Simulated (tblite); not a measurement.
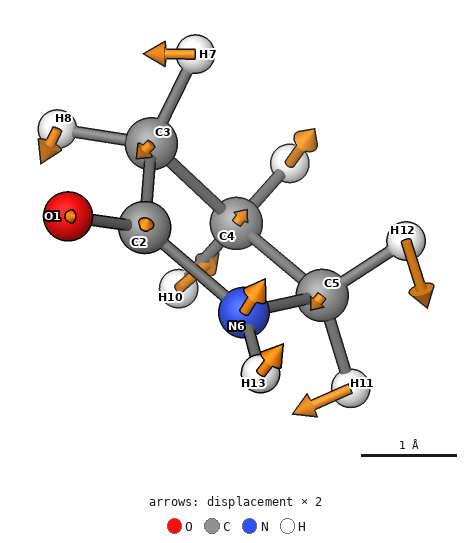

This is a relaxation of C₄H₇NO (charge +1, multiplicity 2). The starting structure is drawn; orange arrows show the displacements, 2 times their true length. The two geometries are superimposed by the best rigid fit.

A ball-and-stick model, seen from a free direction.

These are results of GFN2-xTB geometry optimisation, gas phase (tblite 0.8.0), not measurements. 

> Which element moves most?

Hydrogen: up to 0.42 Å, against 0.24 Å for nitrogen.

> What happened in the run?

An H atom moves most after the best rigid fit: 0.42 Å. Largest moves by element: H 0.42 Å, N 0.24 Å, C 0.12 Å, O 0.06 Å. Some distances before and after: C–O 1.226 → 1.194 Å, C–C 1.538 → 1.516 Å, C–H 1.089 → 1.106 Å, C–N 1.429 → 1.414 Å. Bond angles that change, for instance: H–C–H 110.0° → 104.0°, C–C–H 109.5° → 103.8°, H–C–H 111.0° → 106.2°. The energy falls by 17.7 kJ/mol in 59 geometry steps.

Cost: the GFN2-xTB geometry optimisation behind this (13 atoms in its input) took 0.21 s on one thread of Arm Neoverse V2, with a peak memory of 0.18 GiB. The host was shared with other jobs.
